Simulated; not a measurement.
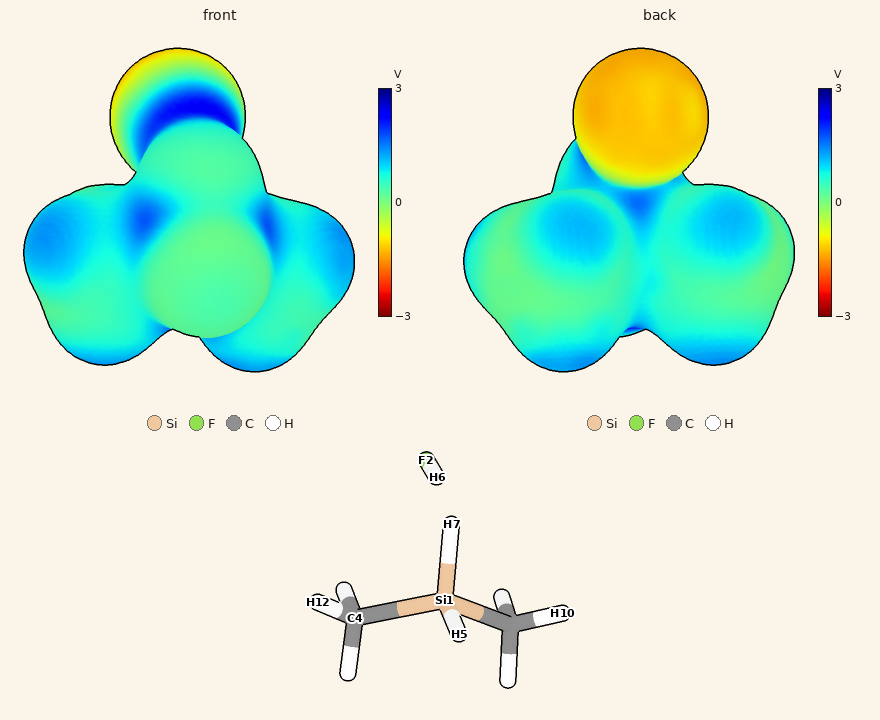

*C2H8Si···HF. The molecular electrostatic potential painted on the density surface at 0.004 e/bohr³, seen from the front and from behind; red is negative and blue positive. The bare structure is drawn below in the same view.*

The product side of a reaction path; geometry: PBE0-D4/def2-TZVP.

Method: RKS PBE0-D4/def2-TZVPP.

Input

```
crystal:
  periodic: [false, false, false]
  atoms:
    - {symbol: Si, position_ang: [-0.087679, 0.403515, 0.685317]}
    - {symbol: F, position_ang: [2.443664, -0.717187, -1.217399]}
    - {symbol: C, position_ang: [-0.604213, -1.388986, 0.698696]}
    - {symbol: C, position_ang: [-0.575795, 1.281787, -0.886416]}
    - {symbol: H, position_ang: [-0.614262, 1.118271, 1.880177]}
    - {symbol: H, position_ang: [2.197322, -0.269835, -0.439425]}
    - {symbol: H, position_ang: [1.412206, 0.469401, 0.823263]}
    - {symbol: H, position_ang: [-1.690459, -1.477705, 0.618138]}
    - {symbol: H, position_ang: [-0.154584, -1.921693, -0.142743]}
    - {symbol: H, position_ang: [-0.292010, -1.882924, 1.621329]}
    - {symbol: H, position_ang: [-0.126292, 0.790855, -1.752942]}
    - {symbol: H, position_ang: [-0.246617, 2.323057, -0.875268]}
    - {symbol: H, position_ang: [-1.661283, 1.271443, -1.012627]}
basis:
  gaussian: {orbitals: def2-TZVPP}
hamiltonian: {xc: pbe0, dispersion: d4}
output: {orbitals: {seedname: orbitals}}
```

Run with:

```sh
dft run in.yaml --threads 4 --pin off --events-out ev --progress --plain --max-ram 9574MiB
```

Describe the electrostatic potential map.

Answer. The most negative region (about −1.3 V) lies over F2, the most positive (about +2.2 V) over H6.

Time and hardware: the PBE0-D4/def2-TZVPP run behind this (13 atoms in its input) took 4 s on 4 threads of AMD EPYC. The host was shared, and the program was a development build.
